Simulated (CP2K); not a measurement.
# NEXAFS of vinylacetylene from linear-response TDDFT, part 2 of 2

Where do the core excitations of vinylacetylene lie (C K edge), and which settings decide that?

CP2K 2026.2; core excitations of vinylacetylene by linear-response TDDFT with core-valence separation.

So far. Step 2 (Geometry): The optimisation converged. Bond lengths (Å): C1–C2 1.346, C2–C3 1.420, C3–C4 1.216, C–H 1.069 to 1.094.

**4. GW2X correction, C K edge**

Level of this step: core excitations by linear-response TDDFT with core-valence separation, all-electron GAPW, PBEh(45%), GW2X correction of the core level (CP2K).

Changed: GW2X switched on. The orbitals of the earlier run with this functional and basis are copied in, so most of the SCF is skipped.

Input file run.inp:

```
&GLOBAL
  PROJECT mol
  RUN_TYPE ENERGY
  PRINT_LEVEL LOW
  PREFERRED_DIAG_LIBRARY SCALAPACK
&END GLOBAL
&FORCE_EVAL
  &DFT
    BASIS_SET_FILE_NAME EMSL_BASIS_SETS
    POTENTIAL_FILE_NAME POTENTIAL
    AUTO_BASIS RI_XAS MEDIUM
    CHARGE 0
    &MGRID
      CUTOFF 300
      REL_CUTOFF 50
      NGRIDS 5
    &END MGRID
    &QS
      METHOD GAPW
    &END QS
    &POISSON
      PERIODIC NONE
      PSOLVER WAVELET
    &END POISSON
    &SCF
      SCF_GUESS RESTART
      EPS_SCF 1.0E-07
      MAX_SCF 60
    &END SCF
    &XC
      &XC_FUNCTIONAL
        &HYB_GGA_XC_PBEH
          _BETA 0.45
        &END HYB_GGA_XC_PBEH
      &END XC_FUNCTIONAL
      &HF
        FRACTION 0.45
        &MEMORY
          MAX_MEMORY 3600
        &END MEMORY
      &END HF
    &END XC
    &XAS_TDP
      &DONOR_STATES
        DEFINE_EXCITED BY_INDEX
        ATOM_LIST 1 2 3 4
        STATE_TYPES 1s 1s 1s 1s
        N_SEARCH 4
        LOCALIZE
      &END DONOR_STATES
      TAMM_DANCOFF T
      N_EXCITED 30
      GRID C 150 200
      &KERNEL
        RI_REGION 3
        &XC_FUNCTIONAL
          &HYB_GGA_XC_PBEH
            _BETA 0.45
          &END HYB_GGA_XC_PBEH
        &END XC_FUNCTIONAL
        &EXACT_EXCHANGE
          FRACTION 0.45
        &END EXACT_EXCHANGE
      &END KERNEL
      &GW2X
      &END GW2X
    &END XAS_TDP
    &LOCALIZE
    &END LOCALIZE
  &END DFT
  &SUBSYS
    &CELL
      ABC 14 14 14
      PERIODIC NONE
    &END CELL
    &TOPOLOGY
      &CENTER_COORDINATES
      &END CENTER_COORDINATES
    &END TOPOLOGY
    &COORD
      C    -1.154064    0.754485    0.556927
      C    -0.589883   -0.326117   -0.013195
      C     0.786504   -0.431125   -0.345657
      C     1.959227   -0.553948   -0.643095
      H    -0.568656    1.640135    0.801298
      H    -2.218229    0.768608    0.786224
      H    -1.208161   -1.197610   -0.245656
      H     2.993262   -0.654428   -0.896847
    &END COORD
    &KIND C
      BASIS_SET aug-cc-pVDZ
      POTENTIAL ALL
    &END KIND
    &KIND H
      BASIS_SET aug-cc-pVDZ
      POTENTIAL ALL
    &END KIND
  &END SUBSYS
&END FORCE_EVAL
```

Command:

```bash
> OMP_NUM_THREADS=2 cp2k.psmp -i run.inp -o run.out
```

Numbers of over 12 decimals in the logs are rounded to 6 here.

What it wrote:

```text
 [... SCF ...]
 Total energy:                                              -154.566889
 [...]
  # Start of calculations for donor state of type 1s for atom   2 of kind C
    The following localized MO(s) have been associated with the donor state(s)
    based on the overlap with the components of a minimal STO basis:
                                             Spin   MO index     overlap(sum)
                                                1          1          0.98592
    The next best overlap for spin 1 is 0.00000 for MO with index    1
    Mulliken population analysis retricted to the associated MO(s) yields:
                                                  Spin  MO index     charge
                                                     1         1      0.985
    - GW2X correction for donor MO with spin  1 and MO index    1:
                             iteration                convergence (eV)
                                     1                       11.177048
                                     2                        1.872237
                                     3                        0.021659
                                     4                        0.000003
      Final GW2X shift for this donor MO (eV):   6.028537
    Calculations done:
    First singlet XAS excitation energy (eV):                287.318566
    Ionization potentials for XPS (GW2X):                    292.875233
  # Start of calculations for donor state of type 1s for atom   3 of kind C
    The following localized MO(s) have been associated with the donor state(s)
    based on the overlap with the components of a minimal STO basis:
                                             Spin   MO index     overlap(sum)
                                                1          3          0.98531
    The next best overlap for spin 1 is 0.00000 for MO with index    1
    Mulliken population analysis retricted to the associated MO(s) yields:
                                                  Spin  MO index     charge
                                                     1         3      0.984
    - GW2X correction for donor MO with spin  1 and MO index    3:
                             iteration                convergence (eV)
[...]
Final GW2X shift for this donor MO (eV):   5.957173
    Calculations done:
    First singlet XAS excitation energy (eV):                287.674002
    Ionization potentials for XPS (GW2X):                    292.280108
  # Computing the RI 3-center Exchange integrals for batch    2(/   2) of 2 atoms of kind: C
  # Start of calculations for donor state of type 1s for atom   1 of kind C
    The following localized MO(s) have been associated with the donor state(s)
    based on the overlap with the components of a minimal STO basis:
                                             Spin   MO index     overlap(sum)
                                                1          2          0.98792
    The next best overlap for spin 1 is 0.00000 for MO with index    1
    Mulliken population analysis retricted to the associated MO(s) yields:
                                                  Spin  MO index     charge
                                                     1         2      0.987
    - GW2X correction for donor MO with spin  1 and MO index    2:
                             iteration                convergence (eV)
[...]
Final GW2X shift for this donor MO (eV):   5.940777
    Calculations done:
    First singlet XAS excitation energy (eV):                286.490171
    Ionization potentials for XPS (GW2X):                    292.343954
  # Start of calculations for donor state of type 1s for atom   4 of kind C
    The following localized MO(s) have been associated with the donor state(s)
    based on the overlap with the components of a minimal STO basis:
                                             Spin   MO index     overlap(sum)
                                                1          4          0.98409
    The next best overlap for spin 1 is 0.00000 for MO with index    1
    Mulliken population analysis retricted to the associated MO(s) yields:
                                                  Spin  MO index     charge
                                                     1         4      0.983
    - GW2X correction for donor MO with spin  1 and MO index    4:
                             iteration                convergence (eV)
[...]
3                        0.041573
                                     4                        0.000011
      Final GW2X shift for this donor MO (eV):   5.921875
    Calculations done:
    First singlet XAS excitation energy (eV):                287.287232
    Ionization potentials for XPS (GW2X):                    292.037621
  !===========================================================================!
  !     End of TDDFPT driven X-rays absorption spectroscopy calculations      !
  !===========================================================================!
 ENERGY| Total FORCE_EVAL ( QS ) energy [hartree]           -153.715982
```

It took 25 s on 2 threads of Arm Neoverse V1, shared host; peak memory 1.6 GiB; 43 s of CPU time.

The closing ENERGY line (-153.716 Ha) differs from the SCF total energy (-154.567 Ha); it is printed after the GW2X step and isn't used here.

Against PBEh(45%) in aug-cc-pVDZ, the leading lines move by +5.94 eV (C1, to 286.49), +6.03 eV (C2, to 287.32), +5.95 eV (C3, to 287.67) and +5.92 eV (C4, to 287.29).

```
atom  GW2X shift (eV)  core ionisation energy (eV)  leading line (eV)  term value (eV)
  C1             5.94                       292.34             286.49             5.85
  C2             6.03                       292.88             287.32             5.56
  C3             5.96                       292.28             287.67             4.61
  C4             5.92                       292.04             287.29             4.75
```

**5. Another functional, C K edge**

Changed: functional from PBEh(45%) to PBEh(60%).

Input file run.inp:

```
&GLOBAL
  PROJECT mol
  RUN_TYPE ENERGY
  PRINT_LEVEL LOW
  PREFERRED_DIAG_LIBRARY SCALAPACK
&END GLOBAL
&FORCE_EVAL
  &DFT
    BASIS_SET_FILE_NAME EMSL_BASIS_SETS
    POTENTIAL_FILE_NAME POTENTIAL
    AUTO_BASIS RI_XAS MEDIUM
    CHARGE 0
    &MGRID
      CUTOFF 300
      REL_CUTOFF 50
      NGRIDS 5
    &END MGRID
    &QS
      METHOD GAPW
    &END QS
    &POISSON
      PERIODIC NONE
      PSOLVER WAVELET
    &END POISSON
    &SCF
      SCF_GUESS ATOMIC
      EPS_SCF 1.0E-07
      MAX_SCF 60
    &END SCF
    &XC
      &XC_FUNCTIONAL
        &HYB_GGA_XC_PBEH
          _BETA 0.60
        &END HYB_GGA_XC_PBEH
      &END XC_FUNCTIONAL
      &HF
        FRACTION 0.6
        &MEMORY
          MAX_MEMORY 3600
        &END MEMORY
      &END HF
    &END XC
    &XAS_TDP
      &DONOR_STATES
        DEFINE_EXCITED BY_INDEX
        ATOM_LIST 1 2 3 4
        STATE_TYPES 1s 1s 1s 1s
        N_SEARCH 4
        LOCALIZE
      &END DONOR_STATES
      TAMM_DANCOFF T
      N_EXCITED 30
      GRID C 150 200
      &KERNEL
        RI_REGION 3
        &XC_FUNCTIONAL
          &HYB_GGA_XC_PBEH
            _BETA 0.60
          &END HYB_GGA_XC_PBEH
        &END XC_FUNCTIONAL
        &EXACT_EXCHANGE
          FRACTION 0.6
        &END EXACT_EXCHANGE
      &END KERNEL
    &END XAS_TDP
    &LOCALIZE
    &END LOCALIZE
  &END DFT
  &SUBSYS
    &CELL
      ABC 14 14 14
      PERIODIC NONE
    &END CELL
    &TOPOLOGY
      &CENTER_COORDINATES
      &END CENTER_COORDINATES
    &END TOPOLOGY
    &COORD
      C    -1.154064    0.754485    0.556927
      C    -0.589883   -0.326117   -0.013195
      C     0.786504   -0.431125   -0.345657
      C     1.959227   -0.553948   -0.643095
      H    -0.568656    1.640135    0.801298
      H    -2.218229    0.768608    0.786224
      H    -1.208161   -1.197610   -0.245656
      H     2.993262   -0.654428   -0.896847
    &END COORD
    &KIND C
      BASIS_SET aug-cc-pVDZ
      POTENTIAL ALL
    &END KIND
    &KIND H
      BASIS_SET aug-cc-pVDZ
      POTENTIAL ALL
    &END KIND
  &END SUBSYS
&END FORCE_EVAL
```

What it wrote:

```text
 [... SCF ...]
 Total energy:                                              -154.578742
 [...]
  # Start of calculations for donor state of type 1s for atom   2 of kind C
    The following localized MO(s) have been associated with the donor state(s)
    based on the overlap with the components of a minimal STO basis:
                                             Spin   MO index     overlap(sum)
                                                1          1          0.98799
[...]
Mulliken population analysis retricted to the associated MO(s) yields:
                                                  Spin  MO index     charge
                                                     1         4      0.986
    Calculations done:
    First singlet XAS excitation energy (eV):                285.550300
  !===========================================================================!
  !     End of TDDFPT driven X-rays absorption spectroscopy calculations      !
  !===========================================================================!
 ENERGY| Total FORCE_EVAL ( QS ) energy [hartree]           -154.578742
```

Elapsed: 72 s, on 2 threads; peak memory 1.6 GiB.

Against PBEh(45%) in aug-cc-pVDZ, the leading lines move by +3.95 eV (C1, to 284.50), +4.03 eV (C2, to 285.32), +4.27 eV (C3, to 285.99) and +4.18 eV (C4, to 285.55); the strength of C1's goes from 0.0515 to 0.0597. The next line of C1 over the strength cut lies 4.65 eV higher, against 3.83.

**6. Another basis, C K edge**

Changed: basis from aug-cc-pVDZ to 6-31G*.

Input file run.inp:

```
&GLOBAL
  PROJECT mol
  RUN_TYPE ENERGY
  PRINT_LEVEL LOW
  PREFERRED_DIAG_LIBRARY SCALAPACK
&END GLOBAL
&FORCE_EVAL
  &DFT
    BASIS_SET_FILE_NAME EMSL_BASIS_SETS
    POTENTIAL_FILE_NAME POTENTIAL
    AUTO_BASIS RI_XAS MEDIUM
    CHARGE 0
    &MGRID
      CUTOFF 300
      REL_CUTOFF 50
      NGRIDS 5
    &END MGRID
    &QS
      METHOD GAPW
    &END QS
    &POISSON
      PERIODIC NONE
      PSOLVER WAVELET
    &END POISSON
    &SCF
      SCF_GUESS ATOMIC
      EPS_SCF 1.0E-07
      MAX_SCF 60
    &END SCF
    &XC
      &XC_FUNCTIONAL
        &HYB_GGA_XC_PBEH
          _BETA 0.45
        &END HYB_GGA_XC_PBEH
      &END XC_FUNCTIONAL
      &HF
        FRACTION 0.45
        &MEMORY
          MAX_MEMORY 3600
        &END MEMORY
      &END HF
    &END XC
    &XAS_TDP
      &DONOR_STATES
        DEFINE_EXCITED BY_INDEX
        ATOM_LIST 1 2 3 4
        STATE_TYPES 1s 1s 1s 1s
        N_SEARCH 4
        LOCALIZE
      &END DONOR_STATES
      TAMM_DANCOFF T
      N_EXCITED 30
      GRID C 150 200
      &KERNEL
        RI_REGION 3
        &XC_FUNCTIONAL
          &HYB_GGA_XC_PBEH
            _BETA 0.45
          &END HYB_GGA_XC_PBEH
        &END XC_FUNCTIONAL
        &EXACT_EXCHANGE
          FRACTION 0.45
        &END EXACT_EXCHANGE
      &END KERNEL
    &END XAS_TDP
    &LOCALIZE
    &END LOCALIZE
  &END DFT
  &SUBSYS
    &CELL
      ABC 14 14 14
      PERIODIC NONE
    &END CELL
    &TOPOLOGY
      &CENTER_COORDINATES
      &END CENTER_COORDINATES
    &END TOPOLOGY
    &COORD
      C    -1.154064    0.754485    0.556927
      C    -0.589883   -0.326117   -0.013195
      C     0.786504   -0.431125   -0.345657
      C     1.959227   -0.553948   -0.643095
      H    -0.568656    1.640135    0.801298
      H    -2.218229    0.768608    0.786224
      H    -1.208161   -1.197610   -0.245656
      H     2.993262   -0.654428   -0.896847
    &END COORD
    &KIND C
      BASIS_SET 6-31G*
      POTENTIAL ALL
    &END KIND
    &KIND H
      BASIS_SET 6-31G*
      POTENTIAL ALL
    &END KIND
  &END SUBSYS
&END FORCE_EVAL
```

What it wrote:

```text
 [... SCF ...]
 Total energy:                                              -154.544454
 [...]
  # Start of calculations for donor state of type 1s for atom   2 of kind C
    The following localized MO(s) have been associated with the donor state(s)
    based on the overlap with the components of a minimal STO basis:
                                             Spin   MO index     overlap(sum)
                                                1          1          0.99771
[...]
Mulliken population analysis retricted to the associated MO(s) yields:
                                                  Spin  MO index     charge
                                                     1         4      0.998
    Calculations done:
    First singlet XAS excitation energy (eV):                281.377899
  !===========================================================================!
  !     End of TDDFPT driven X-rays absorption spectroscopy calculations      !
  !===========================================================================!
 ENERGY| Total FORCE_EVAL ( QS ) energy [hartree]           -154.544454
```

It took 44 s on 2 threads; peak memory 1.4 GiB.

Against PBEh(45%) in aug-cc-pVDZ, the leading lines move by -0.04 eV (C1, to 280.51), +0.02 eV (C2, to 281.31), +0.03 eV (C3, to 281.75) and +0.01 eV (C4, to 281.38). The next line of C1 over the strength cut lies 4.94 eV higher, against 3.83.

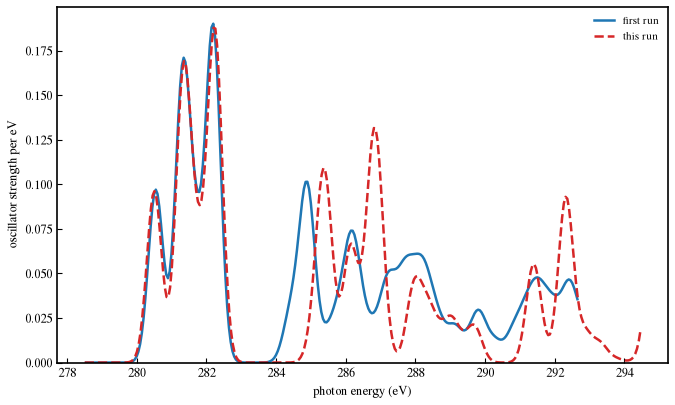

This run beside the first.

**7. Full TDDFT, C K edge**

Changed: the Tamm–Dancoff approximation dropped. The orbitals of the earlier run with this functional and basis are copied in, so most of the SCF is skipped.

Input file run.inp:

```
&GLOBAL
  PROJECT mol
  RUN_TYPE ENERGY
  PRINT_LEVEL LOW
  PREFERRED_DIAG_LIBRARY SCALAPACK
&END GLOBAL
&FORCE_EVAL
  &DFT
    BASIS_SET_FILE_NAME EMSL_BASIS_SETS
    POTENTIAL_FILE_NAME POTENTIAL
    AUTO_BASIS RI_XAS MEDIUM
    CHARGE 0
    &MGRID
      CUTOFF 300
      REL_CUTOFF 50
      NGRIDS 5
    &END MGRID
    &QS
      METHOD GAPW
    &END QS
    &POISSON
      PERIODIC NONE
      PSOLVER WAVELET
    &END POISSON
    &SCF
      SCF_GUESS RESTART
      EPS_SCF 1.0E-07
      MAX_SCF 60
    &END SCF
    &XC
      &XC_FUNCTIONAL
        &HYB_GGA_XC_PBEH
          _BETA 0.45
        &END HYB_GGA_XC_PBEH
      &END XC_FUNCTIONAL
      &HF
        FRACTION 0.45
        &MEMORY
          MAX_MEMORY 3600
        &END MEMORY
      &END HF
    &END XC
    &XAS_TDP
      &DONOR_STATES
        DEFINE_EXCITED BY_INDEX
        ATOM_LIST 1 2 3 4
        STATE_TYPES 1s 1s 1s 1s
        N_SEARCH 4
        LOCALIZE
      &END DONOR_STATES
      TAMM_DANCOFF F
      N_EXCITED 30
      GRID C 150 200
      &KERNEL
        RI_REGION 3
        &XC_FUNCTIONAL
          &HYB_GGA_XC_PBEH
            _BETA 0.45
          &END HYB_GGA_XC_PBEH
        &END XC_FUNCTIONAL
        &EXACT_EXCHANGE
          FRACTION 0.45
        &END EXACT_EXCHANGE
      &END KERNEL
    &END XAS_TDP
    &LOCALIZE
    &END LOCALIZE
  &END DFT
  &SUBSYS
    &CELL
      ABC 14 14 14
      PERIODIC NONE
    &END CELL
    &TOPOLOGY
      &CENTER_COORDINATES
      &END CENTER_COORDINATES
    &END TOPOLOGY
    &COORD
      C    -1.154064    0.754485    0.556927
      C    -0.589883   -0.326117   -0.013195
      C     0.786504   -0.431125   -0.345657
      C     1.959227   -0.553948   -0.643095
      H    -0.568656    1.640135    0.801298
      H    -2.218229    0.768608    0.786224
      H    -1.208161   -1.197610   -0.245656
      H     2.993262   -0.654428   -0.896847
    &END COORD
    &KIND C
      BASIS_SET aug-cc-pVDZ
      POTENTIAL ALL
    &END KIND
    &KIND H
      BASIS_SET aug-cc-pVDZ
      POTENTIAL ALL
    &END KIND
  &END SUBSYS
&END FORCE_EVAL
```

What it wrote:

```text
 [... SCF ...]
 Total energy:                                              -154.566889
 [...]
  # Start of calculations for donor state of type 1s for atom   2 of kind C
    The following localized MO(s) have been associated with the donor state(s)
    based on the overlap with the components of a minimal STO basis:
                                             Spin   MO index     overlap(sum)
                                                1          1          0.98592
[...]
Mulliken population analysis retricted to the associated MO(s) yields:
                                                  Spin  MO index     charge
                                                     1         4      0.983
    Calculations done:
    First singlet XAS excitation energy (eV):                281.364686
  !===========================================================================!
  !     End of TDDFPT driven X-rays absorption spectroscopy calculations      !
  !===========================================================================!
 ENERGY| Total FORCE_EVAL ( QS ) energy [hartree]           -154.566889
```

It took 23 s on 2 threads; peak memory 1.6 GiB; 40 s of CPU time.

Against PBEh(45%) in aug-cc-pVDZ, the leading lines stay where they were.

**8. The C K edge level by level**

```
           level  exact exchange (%)  C1 (eV)  C2 (eV)  C3 (eV)  C4 (eV)
       PBEh(45%)                  45   280.55   281.29   281.72   281.37
       PBEh(60%)                  60   284.50   285.32   285.99   285.55
PBEh(45%) + GW2X                  45   286.49   287.32   287.67   287.29
```

Leading lines.

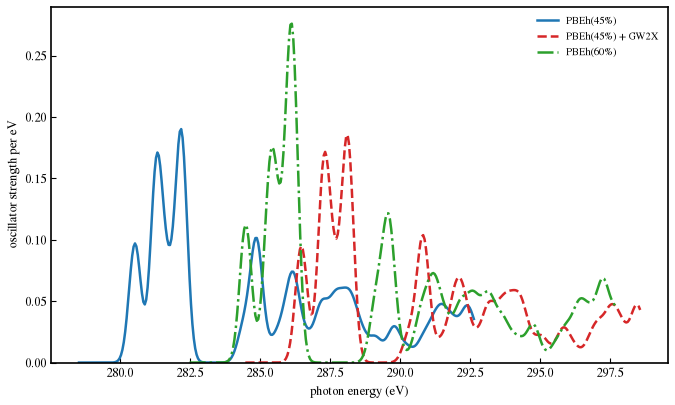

The spectrum at each level.

**9. Summary of results**

- C 1s ionisation energy, PBEh(45%) + GW2X: C1 292.34, C2 292.88, C3 292.28 and C4 292.04 eV
- C K edge, leading lines, PBEh(45%) + GW2X: C1 286.49 eV, C2 287.32 eV, C3 287.67 eV and C4 287.29 eV

What this shows: At the C K edge the leading line of C1 moves from 280.6 eV (PBEh(45%)) to 284.5 eV (PBEh(60%)); with GW2X it lies at 286.5 eV (PBEh(45%)). At PBEh(45%) + GW2X the leading lines run from C1 (bonded to C and 2 H) to C3 (bonded to 2 C) over 1.18 eV. Lines are vertical, at one geometry, with no vibrational structure. GW2X ionisation energies and lines can be off by 1 to 2 eV either way, and a good line position may hide errors that cancel. These values hold no scalar relativity, about 0.1 eV for C 1s. Rydberg lines, and the discretised continuum above threshold, depend on the basis and the box.

[Banner, clock and machine lines of the logs are left out without a mark of their own.]

[Logs are printed without paths, hosts, clocks, repeated set-up lines and the standing remarks that a program may print on its own settings, such as how far it seeks lower states.]

[Hosts, paths, dates, database ids (printed as entryN), source tags and the programs' standing remarks are cut or masked in the printed files.]
